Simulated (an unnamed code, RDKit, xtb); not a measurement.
# CH5ClInSi: a search for the lowest isomer

Task: start from the formula CH5ClInSi (odd number of electrons), draw up candidate structures, narrow them down in stages, and characterise the one that lies lowest at 298.15 K.

The funnel: GFN2-xTB relaxations, single points with a density functional, relaxations at PBE0-D3(BJ)/def2-SVP, harmonic vibrations, and a last energy at a higher level. All values are calculated.

5 further runs of the same task are left out: 5 set aside as unsound or not needed.

### 1 Drawing up candidates

A program enumerates the bonding patterns with one Lewis structure each (two rings at most, one unusual centre or charged pair), with their diastereomers. O–O, O–halogen and N–halogen bonds and N–N–N chains are not drawn. That gives 32 candidates.

c006 [CH2][InH][SiH2]Cl; c063 ClC[SiH][InH2]; c068 [SiH2][InH][CH2]Cl; c078 [CH2][In]([SiH3])[Cl]; c134 [SiH3][In][CH2]Cl; c154 [SiH2+][InH2-][CH]Cl; c171 [SiH2][C@H](Cl)[InH2]; c241 [SiH3][C](Cl)[InH2]; c253 [CH2][SiH+][InH2-][Cl]; c254 Cl[SiH2][CH][InH2]; c271 Cl[CH][SiH2][InH2]; c369 C[SiH][InH][Cl]; c379 [SiH3][CH2][In][Cl]; c416 ClC[SiH2][InH]; c422 [CH2][Si+](Cl)[InH3-]; c511 Cl[SiH2][CH2][InH]; c520 [CH2][Si@H](Cl)[InH2]; c533 [CH3][In][SiH2]Cl; c623 Cl[SiH][CH2][InH2]; c653 [CH2][SiH2][InH][Cl]; c660 [SiH3][CH][InH][Cl]; c666 [CH2][In@H-]([SiH2+])[Cl]; c680 [SiH2][CH2][InH][Cl]; c704 [CH3][InH][SiH]Cl; c707 [CH3][In]([SiH2])[Cl]; c714 C[Si@H](Cl)[InH]; c794 C[SiH2][In][Cl]; c809 C[Si](Cl)[InH2]; c834 [SiH3][C@H](Cl)[InH]; c931 [SiH3][InH][CH]Cl; c956 Cl[CH][SiH+][InH3-]; c982 [CH2][InH2-][SiH+]Cl.

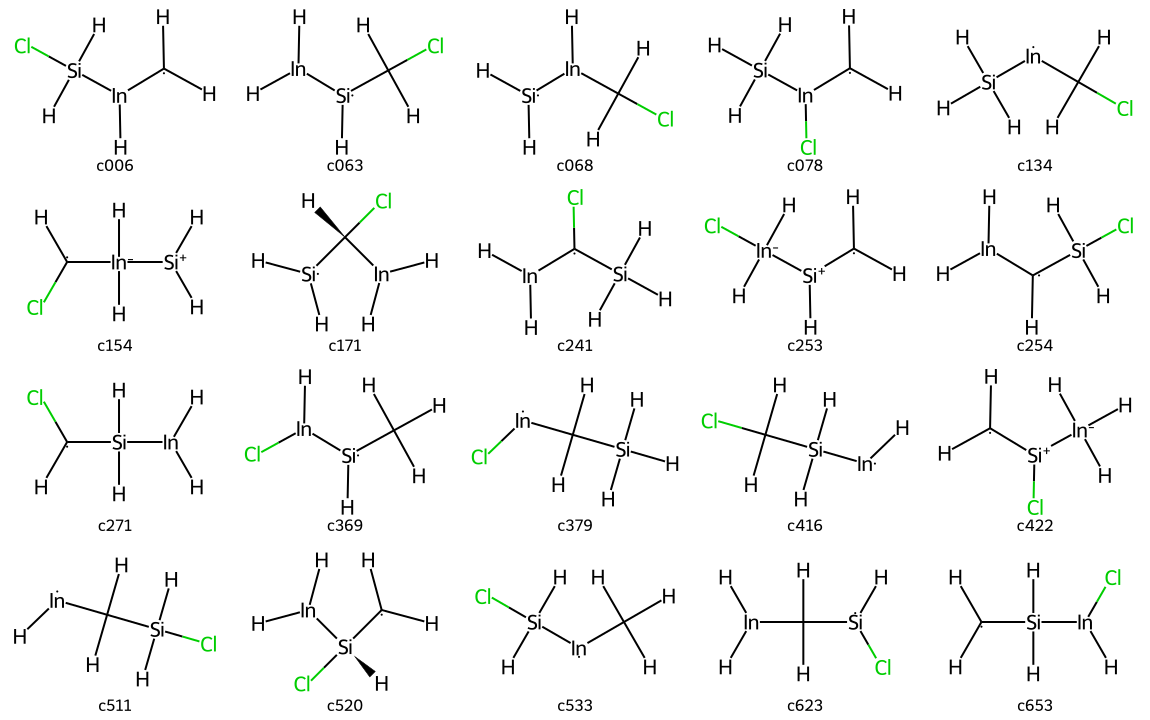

Structural formulas of the candidates (the first 20).

Candidates are built by distance geometry, with a force field where one applies, in up to four conformers (letters a to d). 16 starts with atoms placed at random are added, to find patterns that the rules miss.

### 2 Search with GFN2-xTB

All 129 starts are relaxed the same way. One of them, c369a (enumerated, embedded by distance geometry), in full:

The input, start.xyz:

```xyz
9
c369a
C      0.432867    -0.657591    -0.193789
Cl    -1.912695     2.228598    -1.252979
In    -0.607047     2.600672     0.893176
Si     1.511162     0.840214     0.283328
H      0.595626    -1.451495     0.543874
H     -0.611105    -0.374127    -0.346347
H      0.855694    -1.093933    -1.183728
H      2.062076     0.543831     1.569121
H     -1.785830     1.827962     1.972828
```

Launch:

```console
$ xtb start.xyz --gfn 2 --opt --uhf 1
```

Standard output (excerpt; [...] marks lines left out):

```text
* xtb version 6.7.1
[...]
          :  # basis functions                  39          :
[...]
          :  # electrons                        23          :
[...]
          :  Hamiltonian                  GFN2-xTB          :
[...]
          :  net charge                          0          :
          :  unpaired electrons                  1          :
[...]
   *** convergence criteria satisfied after 18 iterations ***
[...]
   *** GEOMETRY OPTIMIZATION CONVERGED AFTER 67 ITERATIONS ***
[...]
   *** convergence criteria satisfied after 3 iterations ***
[...]
         ::                     SUMMARY                     ::
         :::::::::::::::::::::::::::::::::::::::::::::::::::::
         :: total energy             -12.189986914084 Eh    ::
         :: gradient norm              0.000196985624 Eh/a0 ::
         :: HOMO-LUMO gap              2.244376867827 eV    ::
         ::.................................................::
         :: SCC energy               -12.263002393461 Eh    ::
         :: -> isotropic ES            0.026054142310 Eh    ::
         :: -> anisotropic ES         -0.004226339420 Eh    ::
         :: -> anisotropic XC         -0.000717862029 Eh    ::
         :: -> dispersion             -0.006129236900 Eh    ::
         :: repulsion energy           0.073015479377 Eh    ::
         :: add. restraining           0.000000000000 Eh    ::
         :: total charge              -0.000000000000 e     ::
         :::::::::::::::::::::::::::::::::::::::::::::::::::::
[...]
        12        1.0000           -0.3321861              -9.0392 (HOMO)
        13                         -0.2497068              -6.7949 (LUMO)
[...]
          | TOTAL ENERGY              -12.189986914084 Eh   |
          | GRADIENT NORM               0.000196985624 Eh/α |
          | HOMO-LUMO GAP               2.244376867827 eV   |
           -------------------------------------------------
[...]
```

### 3 What the search left

124 of the 129 relaxations converged; 52 ended on a minimum already found. 72 distinct structures remain, the lowest 22 here:

```tsv
label	start	SMILES after	spin	energy (kcal/mol)	note
c794d	drawn	C[SiH2].[Cl][In]	doublet	0.0	loosely bound
c794b	drawn	C[SiH2].[Cl][In]	doublet	0.8	loosely bound
c754	random	C[SiH2].[Cl][In]	doublet	5.9	fell apart
c379b	drawn	[SiH3][CH2][In][Cl]	doublet	14.6	
c379a	drawn	[SiH3][CH2][In][Cl]	doublet	14.6	
c379d	drawn	[SiH3][CH2][In][Cl]	doublet	14.9	
c533b	drawn	C[SiH2]1[Cl]->[In]<-1	doublet	16.8	bonds changed
c714a	drawn	C[Si@@H]1[Cl]->[InH]1	doublet	21.0	bonds changed
c900	random and drawn	[CH2]1[SiH2][Cl]->[InH]1	doublet	28.9	
c511d	drawn	[CH2]1[SiH2][Cl]->[InH]1	doublet	28.9	bonds changed
c369a	drawn	C[SiH][InH][Cl]	doublet	29.4	
c369b	drawn	C[SiH][InH][Cl]	doublet	29.8	
c707c	drawn	[CH3][In]([SiH2])[Cl]	doublet	31.3	
c922	random and drawn	[CH3][In]([SiH2])[Cl]	doublet	31.3	
c707b	drawn	[CH3][In]([SiH2])[Cl]	doublet	31.6	
c809a	drawn	[CH3][Si]1[Cl][InH2]1 ‡	doublet	40.5	bonds changed
c278	random	[CH2]1[SiH][Cl]->[In]1.[H][H]	doublet	44.4	fell apart
c704d	drawn	[CH3][InH]1[SiH][Cl]1 ‡	doublet	44.9	bonds changed
c704b	drawn	[CH3][InH]1[SiH][Cl]1 ‡	doublet	45.9	bonds changed
c653b	drawn	[CH2][SiH2][InH][Cl]	doublet	49.7	
c653c	drawn	[CH2][SiH2][InH][Cl]	doublet	49.8	
c006a	drawn	[CH2][In]<-[Cl][SiH3]	doublet	51.5	bonds changed
```

‡ marks the bonded skeleton alone, with all bonds drawn single: no Lewis structure was assigned that passes a check against the bond lengths.

GFN2-xTB has no spin polarisation, so it can't rank spin states and is rough for open shells.

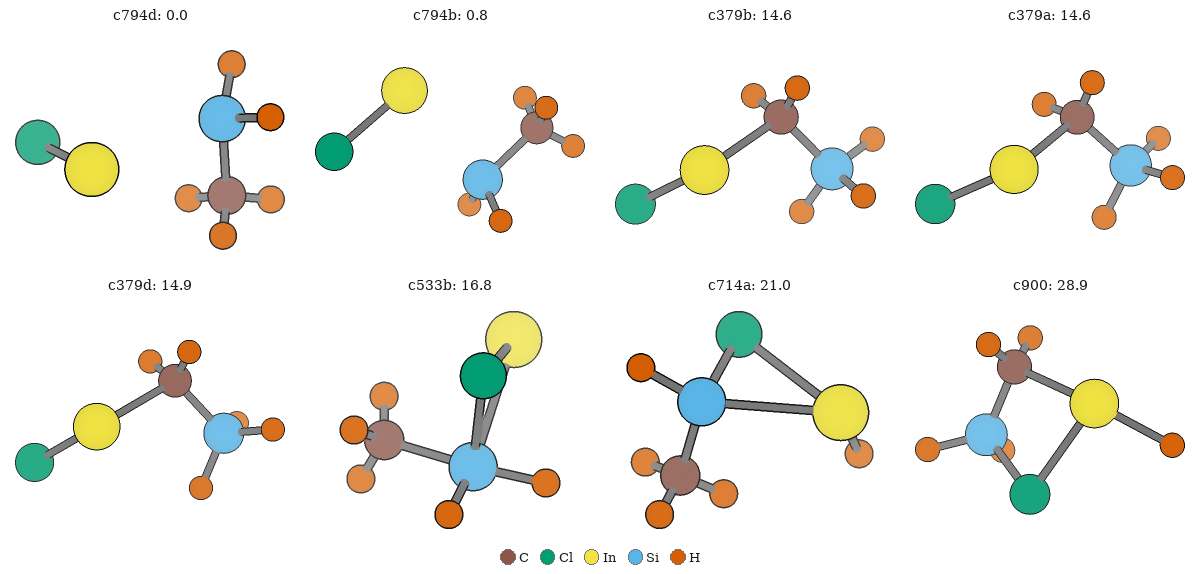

The 8 lowest minima that did not fall apart, with their GFN2-xTB energies in kcal/mol.

### 4 Screening with a density functional

A choice of the minima (the low ones first, few conformers of a pattern, up to a cap) and the lowest that fell apart get a single point at r2SCAN-D4/def2-SVP on the tight-binding geometry, and one at HF/STO-3G for comparison. Within 40 kcal/mol but not screened, among others: c379d, c707b. The first, c794d:

The input, input.yaml:

```yaml
crystal:
  periodic: [false, false, false]
  atoms:
    - {symbol: C, position_ang: [0.005990, -0.586674, -0.009366]}
    - {symbol: Cl, position_ang: [-2.395705, 2.706411, 0.936562]}
    - {symbol: In, position_ang: [-0.508019, 1.984566, 2.263717]}
    - {symbol: Si, position_ang: [1.162481, 0.920973, -0.135378]}
    - {symbol: H, position_ang: [0.071960, -1.052380, 0.973871]}
    - {symbol: H, position_ang: [-1.027446, -0.283309, -0.167036]}
    - {symbol: H, position_ang: [0.252918, -1.339121, -0.753685]}
    - {symbol: H, position_ang: [2.548922, 0.533500, 0.197934]}
    - {symbol: H, position_ang: [1.145695, 1.494834, -1.488639]}
basis:
  gaussian: {orbitals: def2-SVP}
output: {orbitals: {seedname: orbitals}}
scf: {lower_state_search: "off"}
hamiltonian: {xc: {name: r2SCAN}, dispersion: d4}
magnetization: {spin_polarized: true, initial_magnetization: 1}
```

Launch:

```console
$ dft run input.yaml --threads 2 --pin off --max-ram 4350MiB --events-out events.jsonl --progress --plain --runs-dir runs
```

Standard output (excerpt; [...] marks lines left out):

```text
Warning: RAYON_NUM_THREADS=2 ignored (pool sized by the plan → 2); use --threads N
Functional definition: r2SCAN
  name "r2SCAN"
[...]
1155 factors; their error is unknown
[...]
mean field -26686.16198046 eV, -980.6983642518 hartree, gradient 3.5e-6 eV, S^2 0.766264; 0 other end points of the search recorded, 0 dependent functions left out
reference -26686.16199695 eV, -980.6983648578 hartree; 32, 31 occupied and 69, 70 virtual orbitals, 1155 factors
Total energy: -26686.22216006 eV, -980.7005758112 hartree
Checks for a lower state left out: stability, starts, cluster_reference, orbital_swaps, neighbouring_geometries, increment
```

Wall time 4.8 s (2 threads of Arm Neoverse V2, shared host).

Relative energies in kcal/mol, each column from its lowest structure that stays in one piece:

```tsv
label	SMILES	spin	GFN2-xTB	HF/STO-3G	r2SCAN-D4/def2-SVP
c794d	C[SiH2].[Cl][In]	doublet	0.0	12.0	0.0
c794b	C[SiH2].[Cl][In]	doublet	0.8	11.2	1.6
c754	C[SiH2].[Cl][In]	doublet	5.9	33.0	7.6
c379b	[SiH3][CH2][In][Cl]	doublet	14.6	8.4	9.7
c379a	[SiH3][CH2][In][Cl]	doublet	14.6	8.3	9.7
c369b	C[SiH][InH][Cl]	doublet	29.8	0.0	21.0
c369a	C[SiH][InH][Cl]	doublet	29.4	2.7	21.3
c922	[CH3][In]([SiH2])[Cl]	doublet	31.3	2.2	23.8
c707c	[CH3][In]([SiH2])[Cl]	doublet	31.3	2.8	24.0
c533b	C[SiH2]1[Cl]->[In]<-1	doublet	16.8	89.9	27.5
c714a	C[Si@@H]1[Cl]->[InH]1	doublet	21.0	64.0	30.2
c511d	[CH2]1[SiH2][Cl]->[InH]1	doublet	28.9	61.9	31.6
c900	[CH2]1[SiH2][Cl]->[InH]1	doublet	28.9	64.4	32.4
```

### 5 A second chance for lost patterns

Some ordinary bonding patterns rearranged or fell apart under GFN2-xTB. Their starts are relaxed at r2SCAN-D4/def2-SVP instead (label ending in r). The first, c134ar:

The input, input.yaml:

```yaml
crystal:
  periodic: [false, false, false]
  atoms:
    - {symbol: C, position_ang: [0.716839, 2.258083, 0.851261]}
    - {symbol: Cl, position_ang: [1.629010, 1.670973, -0.538401]}
    - {symbol: In, position_ang: [-1.248061, 1.231381, 0.214738]}
    - {symbol: Si, position_ang: [-0.599298, -1.128830, -0.105027]}
    - {symbol: H, position_ang: [-1.827583, -1.936928, 0.042767]}
    - {symbol: H, position_ang: [0.480866, -1.556933, 0.806451]}
    - {symbol: H, position_ang: [-0.211030, -1.331563, -1.507944]}
    - {symbol: H, position_ang: [0.487458, 3.364731, 0.797809]}
    - {symbol: H, position_ang: [1.166034, 1.944335, 1.782530]}
basis:
  gaussian:
    orbitals: def2-SVP
magnetization:
  spin_polarized: true
  initial_magnetization: 1
hamiltonian:
  xc: {name: r2SCAN}
  dispersion: d4
relax:
  f_tol: 0.01
output: {orbitals: {seedname: orbitals}}
```

Launch:

```console
$ dft run input.yaml --threads 2 --pin off --max-ram 4350MiB --events-out events.jsonl --progress --plain --runs-dir runs
```

Standard output (excerpt; [...] marks lines left out):

```text
Warning: RAYON_NUM_THREADS=2 ignored (pool sized by the plan → 2); use --threads N
[...]
[... 2 set-up lines as earlier in the session ...]
[...]
1155 factors; their error is unknown
[...]
mean field -26683.62758779 eV, -980.6052270388 hartree, gradient 4.8e-5 eV, S^2 0.754608; 0 other end points of the search recorded, 0 dependent functions left out
[...]
reference -26683.62760367 eV, -980.6052276225 hartree; 32, 31 occupied and 69, 70 virtual orbitals, 1155 factors
[...]
Atom 4 at    -1.870568    -2.060715     0.227457 Å, force     0.004306     0.000781    -0.001835 eV/Å
Atom 5 at     0.487116    -1.720007     0.690286 Å, force    -0.002564    -0.000307    -0.003139 eV/Å
Atom 6 at    -0.341332    -1.602753    -1.590015 Å, force     0.001350    -0.003173    -0.004522 eV/Å
Atom 7 at     0.618679     3.498860     0.942020 Å, force    -0.000659    -0.003871    -0.002029 eV/Å
Atom 8 at     1.088158     1.981269     1.806788 Å, force    -0.000107    -0.001795    -0.000127 eV/Å
Dipole moment:    -0.212661     0.204009     0.271927 e Å
```

Wall time 99 s (2 threads of Arm Neoverse V2, shared host).

Energies at r2SCAN-D4/def2-SVP after that relaxation, from the lowest structure of the screen (which was not relaxed at this level):

```tsv
label	SMILES	spin	energy (kcal/mol)
c134ar	[SiH3][In][CH2]Cl	doublet	51.0
c171ar	[SiH2][CH]1[Cl][InH2]1 ‡	doublet	80.3
```

‡ marks the bonded skeleton alone, with all bonds drawn single: no Lewis structure was assigned that passes a check against the bond lengths.

### 6 Relaxing the best candidates

4 candidates are relaxed at PBE0-D3(BJ)/def2-SVP (chosen among the lowest in one piece). The first, c794d:

The input, input.yaml:

```yaml
crystal:
  periodic: [false, false, false]
  atoms:
    - {symbol: C, position_ang: [0.005990, -0.586674, -0.009366]}
    - {symbol: Cl, position_ang: [-2.395705, 2.706411, 0.936562]}
    - {symbol: In, position_ang: [-0.508019, 1.984566, 2.263717]}
    - {symbol: Si, position_ang: [1.162481, 0.920973, -0.135378]}
    - {symbol: H, position_ang: [0.071960, -1.052380, 0.973871]}
    - {symbol: H, position_ang: [-1.027446, -0.283309, -0.167036]}
    - {symbol: H, position_ang: [0.252918, -1.339121, -0.753685]}
    - {symbol: H, position_ang: [2.548922, 0.533500, 0.197934]}
    - {symbol: H, position_ang: [1.145695, 1.494834, -1.488639]}
basis:
  gaussian: {orbitals: def2-SVP}
magnetization: {spin_polarized: true, initial_magnetization: 1}
hamiltonian: {xc: pbe0, dispersion: d3bj}
relax: {f_tol: 0.003}
```

Launch:

```console
$ dft run input.yaml --threads 2 --pin off --max-ram 4350MiB --events-out events.jsonl --progress --plain --runs-dir runs
```

Standard output (excerpt; [...] marks lines left out):

```text
Warning: RAYON_NUM_THREADS=2 ignored (pool sized by the plan → 2); use --threads N
[...]
Functional definition: PBE0
  name "PBE0"
[...]
1148 factors; integrals over basis functions are off by at most 4.3e-4 eV
[...]
mean field -26677.57705453 eV, -980.3828740429 hartree, gradient 5.3e-5 eV, S^2 0.762115; 0 other end points of the search recorded, 0 dependent functions left out
[...]
Atom 4 at    -0.102112    -1.156697     0.864842 Å, force     0.000207     0.000053     0.000245 eV/Å
Atom 5 at    -1.089047    -0.273020    -0.321695 Å, force    -0.000221    -0.000133     0.000006 eV/Å
Atom 6 at     0.261096    -1.316290    -0.876980 Å, force    -0.000085    -0.000101    -0.000186 eV/Å
Atom 7 at     2.440145     0.498003     0.551975 Å, force    -0.000103     0.000432     0.000020 eV/Å
Atom 8 at     1.267367     1.538318    -1.303940 Å, force     0.000270    -0.000506    -0.000465 eV/Å
Dipole moment:     0.591071    -0.097284    -0.034244 e Å
```

Run time: 97 s. Hardware: 2 threads of Arm Neoverse V2, shared host.

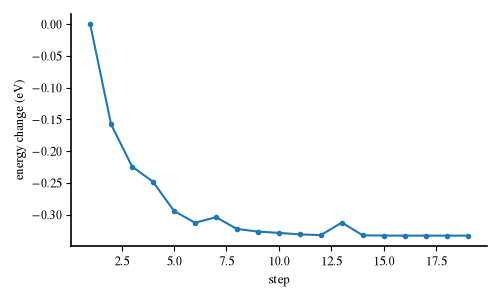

Energy along the run, all evaluated steps.

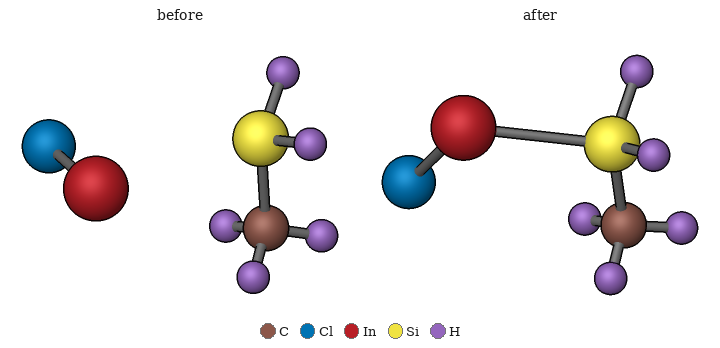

Before and after, at one scale.

After the run. Bond lengths: Cl2–In3 2.418 Å, C1–Si4 1.880 Å, In3–Si4 2.705 Å, C1–H5 1.100 Å, C1–H6 1.100 Å, C1–H7 1.101 Å, Si4–H8 1.496 Å, Si4–H9 1.498 Å. Some angles: Cl2–In3–Si4 102.2°, C1–Si4–In3 107.3°, C1–Si4–H8 112.8°, C1–Si4–H9 112.1°, In3–Si4–H8 110.6°, In3–Si4–H9 105.3°, Si4–C1–H5 110.6°, Si4–C1–H6 109.8°, Si4–C1–H7 110.9°, H8–Si4–H9 108.5°.

### 7 After refinement

```tsv
label	spin	r2SCAN-D4/def2-SVP (kcal/mol)	PBE0-D3(BJ)/def2-SVP, relaxed (kcal/mol)	time	note
c794d	doublet	0.0	0.0	97 s	rearranged to C[SiH2][In][Cl]
c794b	doublet	1.6	0.8	83 s	rearranged to C[SiH2][In][Cl]
c379a	doublet	9.7	14.5	58 s	same minimum as c379b
c379b	doublet	9.7	14.5	1.9 min
```

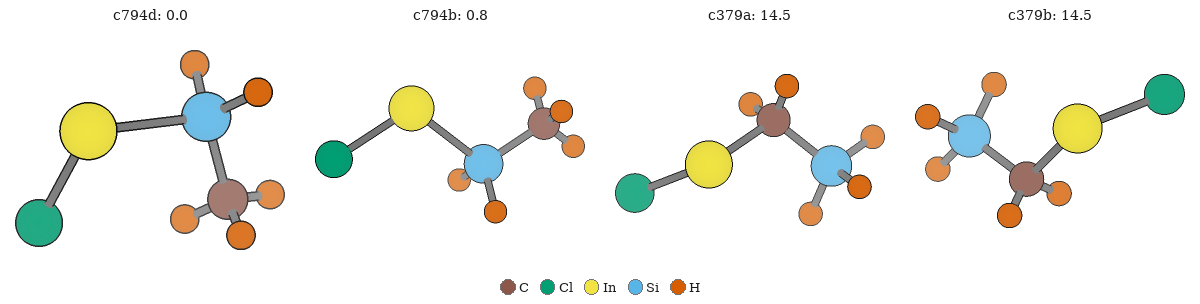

The relaxed structures, with energies at PBE0-D3(BJ)/def2-SVP in kcal/mol.

### 8 Vibrations and thermal terms

The lowest few in one piece go on as finalists. Harmonic vibrations at PBE0-D3(BJ)/def2-SVP test each finalist and give the zero-point energy and the thermal terms. The first, c794d:

The input, input.yaml:

```yaml
crystal:
  periodic: [false, false, false]
  atoms:
    - symbol: C
      position_ang: [-0.069215, -0.616583, -0.093013]
    - symbol: Cl
      position_ang: [-2.441491, 2.146857, 1.367439]
    - symbol: In
      position_ang: [-0.099346, 2.698174, 1.609481]
    - symbol: Si
      position_ang: [1.089399, 0.860039, 0.019871]
    - symbol: H
      position_ang: [-0.102112, -1.156697, 0.864842]
    - symbol: H
      position_ang: [-1.089047, -0.273020, -0.321695]
    - symbol: H
      position_ang: [0.261096, -1.316290, -0.876980]
    - symbol: H
      position_ang: [2.440145, 0.498003, 0.551975]
    - symbol: H
      position_ang: [1.267367, 1.538318, -1.303940]
basis:
  gaussian:
    orbitals: def2-SVP
magnetization:
  spin_polarized: true
  initial_magnetization: 1
scf:
  lower_state_search: off
phonons: {}
hamiltonian:
  xc: {name: PBE0}
  dispersion: d3bj
```

Launch:

```console
$ dft run input.yaml --threads 2 --pin off --max-ram 4350MiB --events-out events.jsonl --progress --plain --runs-dir runs
```

Standard output (excerpt; [...] marks lines left out):

```text
Warning: RAYON_NUM_THREADS=2 ignored (pool sized by the plan → 2); use --threads N
[... 2 set-up lines as earlier in the session ...]
[...]
1148 factors; integrals over basis functions are off by at most 4.3e-4 eV
[...]
mean field -26677.92168960 eV, -980.3955391480 hartree, gradient 4.9e-6 eV, S^2 0.756626; 0 other end points of the search recorded, 0 dependent functions left out
[...]
Atom 7 at     2.440145     0.498003     0.551975 Å, force    -0.000121     0.000414     0.000016 eV/Å
Atom 8 at     1.267367     1.538318    -1.303940 Å, force     0.000296    -0.000503    -0.000470 eV/Å
Dipole moment:     0.591073    -0.097286    -0.034240 e Å
Vibrations: 29.77 56.28 124.49 146.27 214.12 326.81 346.97 556.45 625.14 701.76 840.56 884.33 928.13 1259.12 1421.51 1428.40 2206.13 2222.62 3059.56 3167.75 3178.18 cm⁻¹, zero-point energy 1.470722 eV
Checks for a lower state left out: stability, starts, cluster_reference, orbital_swaps, neighbouring_geometries, increment
```

Run time: 2.4 min. Hardware: 2 threads of Arm Neoverse V2, shared host.

### 9 Thermal terms of the finalists

At 298.15 K and 1 atm, ideal gas, rigid rotor and harmonic oscillator:

```tsv
label	SMILES	spin	point group	lowest mode (cm⁻¹)	zero-point (kcal/mol)	G − E (kcal/mol)
c794d	C[SiH2][In][Cl]	doublet	C1	30	33.9	10.9
c794b	C[SiH2][In][Cl]	doublet	Cs	16	33.8	10.8
c379b	[SiH3][CH2][In][Cl]	doublet	C1	14	32.2	9.0
```

Chiral structures get −RT ln 2 for their mirror image.

[end of part 1 of 2]
